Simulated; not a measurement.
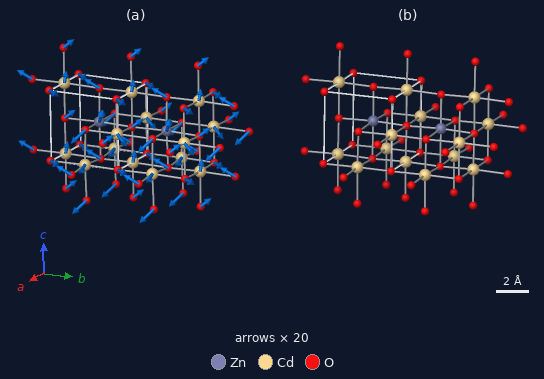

The structure of crystalline ZnCd3O4 (a generated structure, set up in P1) (coarse preliminary run) before (left) and after (right) a relaxation, at one scale. The blue arrows give the displacements (the part carried along by the change of the cell is left out), 20 times their true length.

Style: ball-and-stick. Shown: the cell of the calculation, repeated 1 × 2 × 1 with one cell outlined, slightly off an axis.

Level of theory: DFT PBE, scalar-relativistic, plane waves, PAW. Settings: plane-wave cutoff 420 eV; k-point mesh 6 × 6 × 6; occupations gaussian; smearing width 0.2 eV; no spin polarisation; cell and atoms relaxed; force threshold 0.025 eV/Å; at most 60 steps.

> Describe what moved and what it gained.

The run was cut off at its time limit before the relaxation converged, so the last structure is only a point on the way. The energy falls by 27.6 meV per atom in 1 geometry step. The largest force component goes from 1.2 to 0.43 eV/Å. The pressure goes from 6.42 to −0.37 GPa. The atom that moves furthest relative to the cell is an O atom (0.063 Å roughly along [1 −1 −1]). By element the largest moves are O 0.063 Å, Zn 0.057 Å, Cd 0.051 Å. Cell: a 4.655 → 4.717 Å (+1.3 %), b 4.593 → 4.645 Å (+1.1 %), c 4.630 → 4.701 Å (+1.5 %), α 91.9° → 89.2°, β 87.4° → 90.9°, γ 90.9° → 89.6°. Volume +4.2 %. Among the contacts that change: Cd–O 2.166 → 2.261 Å, Cd–O 2.213 → 2.289 Å, Cd–O 2.232 → 2.306 Å, Cd–O 2.264 → 2.321 Å. Bond angles that change, for instance: O–Cd–O 83.3° → 89.3°, O–Cd–O 95.3° → 89.8°, Cd–O–Cd 85.4° → 90.7°. The space group stays P1 (No. 1). The run took 5.3 min on 1 thread of Intel(R) Xeon(R) Processor @ 2.50GHz (Skylake/Cascade Lake), with other jobs on the host, peak memory 0.7 GiB.
